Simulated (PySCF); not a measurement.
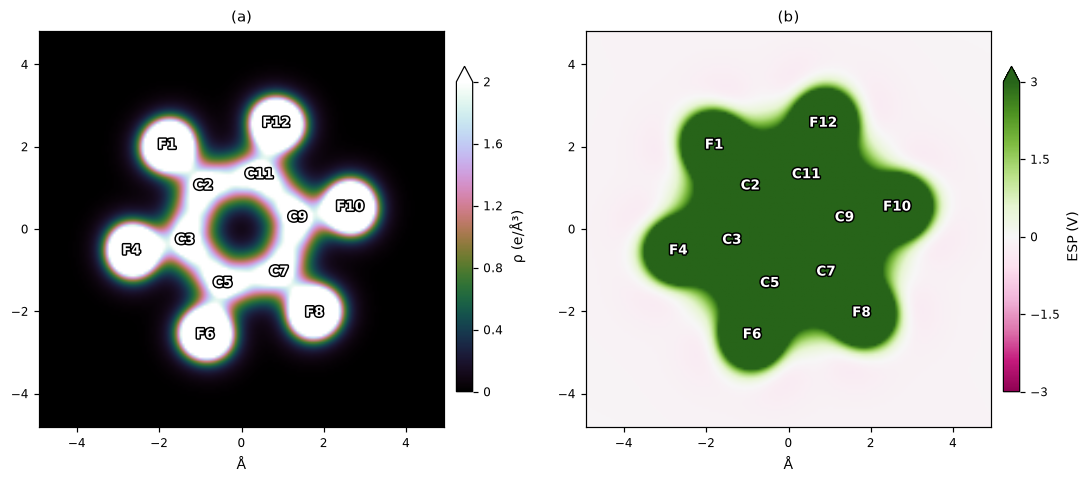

*C6F6 (hexafluorobenzene). (a) total electron density; (b) electrostatic potential on the molecular plane.*

Geometry: PBE0-D3(BJ)/def2-SVP.

Computed with PBE0/pcSseg-1, SCF density, gas phase, non-relativistic (PySCF).

```
atom    x (Å)    y (Å)    z (Å)
   F  -0.4545   2.6402  -0.4037
   C  -0.2333   1.3548  -0.2088
   C  -1.1764   0.5804   0.4649
   F  -2.2901   1.1345   0.9037
   C  -0.9413  -0.7778   0.6733
   F  -1.8318  -1.5117   1.3122
   C   0.2366  -1.3604   0.2076
   F   0.4569  -2.6458   0.4035
   C   1.1803  -0.5860  -0.4664
   F   2.2955  -1.1372  -0.9053
   C   0.9447   0.7723  -0.6743
   F   1.8354   1.5076  -1.3114
```

Q: Interpret the plot.

A: The plane passes through F and C nuclei. C–F (1.32 Å): ρ at the midpoint is about 2.4 e/Å³. C–C (1.39 Å): ρ at the midpoint is about 2.1 e/Å³. The potential has no marked negative region in this plane.

Cost: the PBE0/pcSseg-1 NMR shielding run behind this (12 atoms in its input) needed 23 s on 2 threads of Intel Xeon Platinum 8581C, with a peak memory of 1.6 GiB. The host was shared with other jobs, which can slow a run.
